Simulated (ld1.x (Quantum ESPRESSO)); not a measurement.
**Pseudopotential generation for zinc: PAW, PW91**

Aim: build the potential from the settings below, then test how well it stands in for the atom: other configurations, scattering, ghost states and the plane-wave cutoff that it needs.

Program: ld1.x (Quantum ESPRESSO) 7.5. Reference atom: PW91, scalar-relativistic, spherical and spin-unpolarised. All values are calculated.

### Step 1. Starting point

Typed settings, in words:

```json
{"element": "zinc (Zn, Z = 30)", "type": "PAW", "frozen core": "[Ne] 3s2", "valence charge": "18", "reference configuration": "3p6 3d10 4s1.75 4p0 (charge +0.25)", "partial waves": "4s (bound): rcut 2.00, rcutus 2.35 bohr; 4s channel at 2.8 Ry: rcut 2.00, rcutus 2.35 bohr; 3p (bound): rcut 1.05, rcutus 1.35 bohr; 4p (bound, empty): rcut 1.05, rcutus 1.35 bohr; 3d (bound): rcut 0.60, rcutus 0.80 bohr; 3d channel at -0.5 Ry: rcut 0.60, rcutus 0.80 bohr", "local potential": "all-electron potential smoothed inside 0.75 bohr (lloc = -1)", "core correction": "Bessel-smoothed model core inside 0.70 bohr", "augmentation charge": "BESSEL, radius 0.55 bohr"}
```

### Step 2. Generation

Zn.in

```
 &input
   title='Zn', zed=30., rel=1, dft='PW91', iswitch=3,
   config='[Ar] 3d10 4s1.75 4p0',
   nld=3, rlderiv=2.55, eminld=-8.0, emaxld=5.0, deld=0.04
 /
 &inputp
   pseudotype=3, lpaw=.true., tm=.true., lloc=-1, rcloc=0.75,
   nlcc=.true., new_core_ps=.true., rcore=0.70,
   which_augfun='BESSEL', rmatch_augfun=0.55,
   file_pseudopw='Zn.UPF', file_wfcaegen='ae.wfc', file_wfcncgen='nc.wfc', file_beta='beta', file_chi='chi', file_wfcusgen='us.wfc'
 /
6
4S  1  0   1.75   0.00  2.00  2.35  0.0
4S  1  0   0.00   2.80  2.00  2.35  0.0
3P  2  1   6.00   0.00  1.05  1.35  0.0
4P  3  1   0.00   0.00  1.05  1.35  0.0
3D  3  2  10.00   0.00  0.60  0.80  0.0
3D  3  2   0.00  -0.50  0.60  0.80  0.0
 &test
   configts(1)='3p6 3d10 4s1.75 4p0'
 /
```

Started as:

```sh
$ ld1.x < Zn.in > Zn.out
```

What the program wrote to Zn.out (without the banner and most projector matrices):

```text
     Program LD1 v.7.5
     --------------------------- All-electron run ----------------------------

     Zn
     scalar relativistic calculation

     atomic number is 30.00
     dft =PW91   lsd =0 sic =0 latt =0  beta=0.20 tr2=1.0E-14
     Exchange-correlation= PW91
                           (   1   4   2   2   0   0   0)
     mesh =1201 r(mesh) =  99.36527 a.u. xmin = -7.00 dx = 0.01250
     1 Ry =  13.60569312 eV, c = 137.03599908

     n l     nl                  e(Ry)          e(Ha)          e(eV)
     1 0     1S 1( 2.00)      -700.4369      -350.2184     -9529.9289
     2 0     2S 1( 2.00)       -85.3176       -42.6588     -1160.8052
     2 1     2P 1( 6.00)       -73.9913       -36.9956     -1006.7026
     3 0     3S 1( 2.00)        -9.6644        -4.8322      -131.4907
     3 1     3P 1( 6.00)        -6.3002        -3.1501       -85.7183
     3 2     3D 1(10.00)        -0.9168        -0.4584       -12.4743
     4 0     4S 1( 1.75)        -0.5836        -0.2918        -7.9408
     4 1     4P 1( 0.00)        -0.1968        -0.0984        -2.6781

     final scf error:  3.6E-16 reached in  43 iterations

     Etot =   -3592.771539 Ry,   -1796.385770 Ha,  -48882.147027 eV

     Ekin =    3649.915041 Ry,    1824.957521 Ha,   49659.623977 eV
     Encl =   -8651.872534 Ry,   -4325.936267 Ha, -117714.722633 eV
     Eh   =    1552.991129 Ry,     776.495565 Ha,   21129.520726 eV
     Exc  =    -143.805176 Ry,     -71.902588 Ha,   -1956.569097 eV

     normalization and overlap integrals

     s(1S/1S) =  1.000000  <r> =   0.0503  <r2> =    0.0034  r(max) =   0.0329
     s(2S/2S) =  1.000000  <r> =   0.2262  <r2> =    0.0604  r(max) =   0.1894
     s(2P/2P) =  1.000000  <r> =   0.1982  <r2> =    0.0482  r(max) =   0.1513
     s(3S/3S) =  1.000000  <r> =   0.6811  <r2> =    0.5363  r(max) =   0.5908
     s(3P/3P) =  1.000000  <r> =   0.7133  <r2> =    0.6016  r(max) =   0.5908
     s(3D/3D) =  1.000000  <r> =   0.9080  <r2> =    1.1181  r(max) =   0.5691
     s(4S/4S) =  1.000000  <r> =   2.5741  <r2> =    7.7508  r(max) =   2.0623
     s(4P/4P) =  1.000000  <r> =   3.8491  <r2> =   17.7639  r(max) =   2.8542

     ------------------------ End of All-electron run ------------------------

     --------------------- Generating PAW atomic setup --------------------

      Generating local potential from pseudized AE potential:
      Matching radius rcloc =   0.7500

      Local pseudo, rcloc= 0.759 Estimated cut-off energy=    43.02 Ry

      Computing core charge for nlcc:

       r > 0.70 : true rho core
      Core charge pseudized with two Bessel functions
      Integrated core pseudo-charge :   2.78
      Wfc-us  4S rcutus= 2.337  Estimated cut-off energy=     8.42 Ry
      Wfc-us  4S rcutus= 2.337  Estimated cut-off energy=    18.11 Ry
      Wfc-us  3P rcutus= 1.348  Estimated cut-off energy=    47.28 Ry
      Wfc-us  4P rcutus= 1.348  Estimated cut-off energy=    89.65 Ry
      Wfc-us  3D rcutus= 0.798  Estimated cut-off energy=   178.10 Ry
      Wfc-us  3D rcutus= 0.798  Estimated cut-off energy=   179.50 Ry

     Required augmentation: BESSEL   radius:    0.550000
     Suggested rho cutoff for augmentation: 322.27 Ry

     Estimated PAW energy = -452.762032 Ryd

     The PAW screened D coefficients
     2.23225     2.29780     0.00000     0.00000     0.00000     0.00000
     2.29780     2.58325     0.00000     0.00000     0.00000     0.00000
     0.00000     0.00000    -2.84680     1.45144     0.00000     0.00000
     0.00000     0.00000     1.45144     0.65209     0.00000     0.00000
     0.00000     0.00000     0.00000     0.00000    -2.44614    -1.69672
     0.00000     0.00000     0.00000     0.00000    -1.69672    -1.17644

     The PAW descreened D coefficients (US)
    -9.79218    -8.10743     0.00000     0.00000     0.00000     0.00000
    -8.10743    -6.29702     0.00000     0.00000     0.00000     0.00000
     0.00000     0.00000    26.26193    -3.67917     0.00000     0.00000
     0.00000     0.00000    -3.67917    -4.49546     0.00000     0.00000
     0.00000     0.00000     0.00000     0.00000     4.75470     3.38994
     0.00000     0.00000     0.00000     0.00000     3.38994     2.41605

     ------------------- End of pseudopotential generation -------------------

     [... the all-electron block is printed once more ...]


     Computing logarithmic derivative in   2.53469
     Computing logarithmic derivative in   2.53469
     Computing the partial wave expansion
     R is outside the sphere for l=    0 j= 0.00
     R is outside the sphere for l=    0 j= 0.00
     R is outside the sphere for l=    1 j= 0.00
     R is outside the sphere for l=    1 j= 0.00
     R is outside the sphere for l=    2 j= 0.00
     R is outside the sphere for l=    2 j= 0.00

     ---------------------- Testing the pseudopotential ----------------------

     Zn
     scalar relativistic calculation

     atomic number is 30.00   valence charge is 18.00
     dft = SLA  PW   GGX  GGC   lsd =0 sic =0 latt =0  beta=0.20 tr2=1.0E-14
     mesh =1201 r(mesh) =  99.36527 xmin = -7.00 dx = 0.01250

     n l     nl             e AE (Ry)        e PS (Ry)    De AE-PS (Ry)
     2 1     3P   1( 6.00)       -6.30018       -6.30019        0.00001
     3 2     3D   1(10.00)       -0.91684       -0.91686        0.00002
     1 0     4S   1( 1.75)       -0.58364       -0.58364        0.00000
     3 1     4P   1( 0.00)       -0.19684       -0.19683       -0.00000

     eps = 4.1E-16  iter =  8

     Etot =   -3592.771539 Ry,   -1796.385770 Ha,  -48882.147027 eV
     Etotps =  -452.762060 Ry,    -226.381030 Ha,   -6160.141646 eV

     Ekin =     427.086598 Ry,     213.543299 Ha,    5810.809195 eV
     Encl =   -1049.427221 Ry,    -524.713611 Ha,  -14278.184727 eV
     Ehrt =     313.383728 Ry,     156.691864 Ha,    4263.802839 eV
     Ecxc =    -143.805166 Ry,     -71.902583 Ha,   -1956.568952 eV
     (Ecc =      -4.708521 Ry,      -2.354260 Ha,     -64.062691 eV)

     ---------------------- End of pseudopotential test ----------------------
```

Run time: 1.9 s. Hardware: 1 thread, shared host. (Generation and the later configuration tests together.)

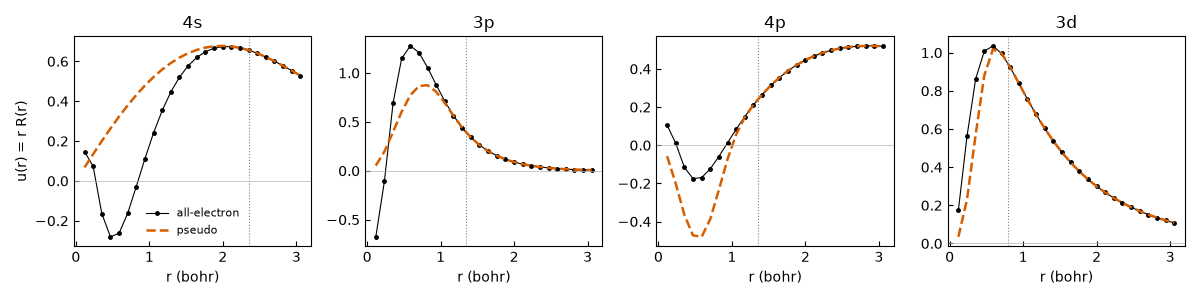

All-electron and pseudo partial waves (4s, 3p, 4p, 3d), with the matching radii dotted. The curves join 26 sampled radii, too few to resolve the innermost nodes.

### Step 3. Configuration tests

Zn.test.in

```
 &input
   title='Zn', zed=30., rel=1, dft='PW91', iswitch=2,
   config='[Ar] 3d10 4s1.75 4p0'
 /
 &test
   file_pseudo='Zn.UPF', nconf=8,
   configts(1)='3p6 3d10 4s1.75 4p0',
   configts(2)='3p6 3d10 4s2 4p0',
   configts(3)='3p6 3d10 4s1 4p0',
   configts(4)='3p6 3d10 4s0 4p0',
   configts(5)='3p6 3d10 4s0 4p2',
   configts(6)='3p6 3d9 4s0 4p0',
   configts(7)='3p6 3d9 4s2 4p1',
   configts(8)='3p6 3d10 4s1.5 4p0'
 /
```

Started as:

```sh
$ ld1.x < Zn.test.in > Zn.test.out
```

Zn.test.out, the pseudopotential blocks:

```text
     ---------------------- Testing the pseudopotential ----------------------

     Zn
     scalar relativistic calculation

     atomic number is 30.00   valence charge is 18.00
     dft =SLA  PW   GGX  GGC   lsd =0 sic =0 latt =0  beta=0.20 tr2=1.0E-14
     mesh =1201 r(mesh) =  99.36527 xmin = -7.00 dx = 0.01250

     n l     nl             e AE (Ry)        e PS (Ry)    De AE-PS (Ry)
     2 1     3P   1( 6.00)       -6.30018       -6.30019        0.00001
     3 2     3D   1(10.00)       -0.91684       -0.91686        0.00002
     1 0     4S   1( 1.75)       -0.58364       -0.58364        0.00000
     3 1     4P   1( 0.00)       -0.19684       -0.19683       -0.00000

     eps = 5.4E-16  iter =  8

     Etot =   -3592.771540 Ry,   -1796.385770 Ha,  -48882.147028 eV
     Etotps =  -452.762060 Ry,    -226.381030 Ha,   -6160.141644 eV

     Ekin =     427.086599 Ry,     213.543299 Ha,    5810.809202 eV
     Encl =   -1049.427222 Ry,    -524.713611 Ha,  -14278.184732 eV
     Ehrt =     313.383728 Ry,     156.691864 Ha,    4263.802839 eV
     Ecxc =    -143.805166 Ry,     -71.902583 Ha,   -1956.568952 eV
     (Ecc =      -4.708521 Ry,      -2.354260 Ha,     -64.062691 eV)

     ---------------------- End of pseudopotential test ----------------------

     ---------------------- Testing the pseudopotential ----------------------

     Zn
     [...]
     n l     nl             e AE (Ry)        e PS (Ry)    De AE-PS (Ry)
     2 1     3P   1( 6.00)       -6.13412       -6.13171       -0.00241
     3 2     3D   1(10.00)       -0.75153       -0.74962       -0.00192
     1 0     4S   1( 2.00)       -0.44436       -0.44618        0.00182
     3 1     4P   1( 0.00)       -0.08619       -0.08525       -0.00095

     eps = 2.5E-15  iter = 31

     Etot =   -3592.899891 Ry,   -1796.449945 Ha,  -48883.893332 eV
     Etotps =  -452.890833 Ry,    -226.445417 Ha,   -6161.893693 eV
     dEtot_ae =      -0.128351 Ry
     dEtot_ps =      -0.128773 Ry,   Delta E=       0.000422 Ry

     [...]
     ---------------------- End of pseudopotential test ----------------------

     ---------------------- Testing the pseudopotential ----------------------

     Zn
     [...]
     n l     nl             e AE (Ry)        e PS (Ry)    De AE-PS (Ry)
     2 1     3P   1( 6.00)       -6.84737       -6.85190        0.00453
     3 2     3D   1(10.00)       -1.46016       -1.46257        0.00241
     1 0     4S   1( 1.00)       -1.03419       -1.01826       -0.01593  !
     3 1     4P   1( 0.00)       -0.57641       -0.57885        0.00244

     eps = 1.7E-16  iter = 30

     Etot =   -3592.167691 Ry,   -1796.083845 Ha,  -48873.931244 eV
     Etotps =  -452.162291 Ry,    -226.081146 Ha,   -6151.981377 eV
     dEtot_ae =       0.603849 Ry
     dEtot_ps =       0.599769 Ry,   Delta E=       0.004080 Ry

     [...]
     ---------------------- End of pseudopotential test ----------------------

     ---------------------- Testing the pseudopotential ----------------------

     Zn
     [...]
     n l     nl             e AE (Ry)        e PS (Ry)    De AE-PS (Ry)
     2 1     3P   1( 6.00)       -7.67306       -7.66853       -0.00453
     3 2     3D   1(10.00)       -2.27617       -2.26438       -0.01179  !
     1 0     4S   1( 0.00)       -1.70104       -1.61443       -0.08661  !
     3 1     4P   1( 0.00)       -1.16265       -1.15755       -0.00510  !

     eps = 9.2E-15  iter = 33

     Etot =   -3590.807103 Ry,   -1795.403551 Ha,  -48855.419505 eV
     Etotps =  -450.844509 Ry,    -225.422255 Ha,   -6134.052041 eV
     dEtot_ae =       1.964437 Ry
     dEtot_ps =       1.917550 Ry,   Delta E=       0.046886 Ry

     [...]
     ---------------------- End of pseudopotential test ----------------------

     ---------------------- Testing the pseudopotential ----------------------

     Zn
     [...]
     n l     nl             e AE (Ry)        e PS (Ry)    De AE-PS (Ry)
     2 1     3P   1( 6.00)       -6.43692       -6.43794        0.00101
     3 2     3D   1(10.00)       -1.04665       -1.04182       -0.00483
     1 0     4S   1( 0.00)       -0.62881       -0.56971       -0.05910  !
     3 1     4P   1( 2.00)       -0.21299       -0.21277       -0.00023

     eps = 2.0E-15  iter = 31

     Etot =   -3592.119282 Ry,   -1796.059641 Ha,  -48873.272606 eV
     Etotps =  -452.152481 Ry,    -226.076241 Ha,   -6151.847904 eV
     dEtot_ae =       0.652258 Ry
     dEtot_ps =       0.609579 Ry,   Delta E=       0.042679 Ry

     [...]
     ---------------------- End of pseudopotential test ----------------------
```

3 tests gave no usable energy difference (3p6 3d9 4s0 4p0; 3p6 3d9 4s2 4p1; 3p6 3d10 4s1.5 4p0); the test run stopped with "negative rho".

The tests as a table, with energies relative to 3p6 3d10 4s1.75 4p0.

```csv
valence configuration,charge,ΔE all-electron (eV),error AE − PS (meV)
3p6 3d10 4s2 4p0,0,-1.746,+5.7
3p6 3d10 4s1 4p0,+1,8.216,+56
3p6 3d10 4s0 4p0,+2,26.728,+638
3p6 3d10 4s0 4p2,0,8.874,+581
```

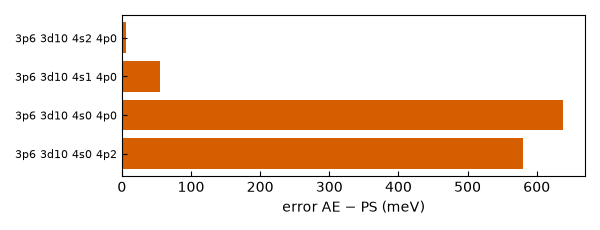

Error of the potential in each test configuration.

### Step 4. Scattering by logarithmic derivatives

Taken from the files of the generation run. The phase is arctan(r·u′/u) with u = r·R, unwrapped, with energies in Ry. A pole is an energy at which the radial function vanishes at the test radius. The pseudo phase is shifted by a multiple of π to meet the all-electron one at the reference energy. Levels narrower than the energy grid can be missing from the poles. Left out: s, p, where the overlap operator is not positive , so their phases aren't trusted. The last column is the largest difference on the grid between −1 and +1 Ry.

| channel | radius (bohr) | reference (Ry) | poles AE | poles PS | window around the reference with phases within 0.05 rad (Ry) | largest difference near zero (rad) |
| --- | --- | --- | --- | --- | --- | --- |
| d | 2.54 | -0.92 | -0.84, 4.04 | -0.84, 4.03 | the whole range | 0.001 |

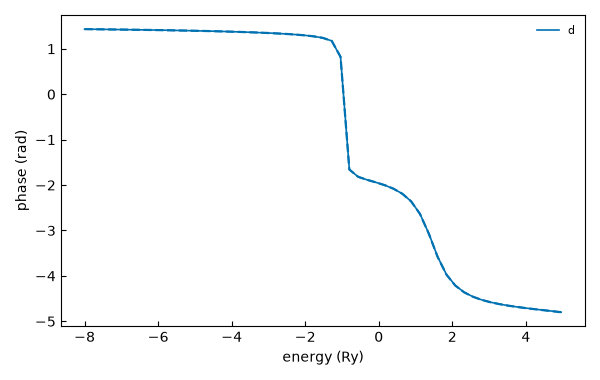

All-electron (solid) and pseudo (dashed) phases against energy.

### Step 5. Cutoff and ghost test in a Bessel basis

A separate test, outside the generator: the pseudo-atom's Hamiltonian at the reference potential is diagonalised in spherical Bessel functions j_l(qr) that vanish at 20 bohr, with q² up to the cutoff.

No cutoffs are read. The overlap operator is not positive in s, p (lowest eigenvalue -1.307), so the test is not defined there. The ghost test is not conclusive.

### Step 6. Results

| quantity | value |
| --- | --- |
| cutoffs | not determined |
| bound ghosts | not determined |
| largest test error (AE − PS) | +638 meV, for 3p6 3d10 4s0 4p0 (3 tests unsolved) |
| largest phase difference near zero energy, channels read | 0.001 rad |
| lowest eigenvalue of the overlap (Bessel basis) | -1.307 (p) |

In words: The overlap operator is not positive definite in s, p, so a plane-wave run would break down once the basis is large enough. The worst unpolarised test, 3p6 3d10 4s0 4p0, is off by 638 meV on 26.7 eV; by total energies transferability rates as poor. The test run broke off, so later configurations gave nothing; the verdict rests on few tests. No cutoffs are read. Ghosts could not be judged. Near zero energy the phases of the channels with partial waves that could be evaluated agree within 0.001 rad. All of this concerns the isolated atom, not yet a solid.
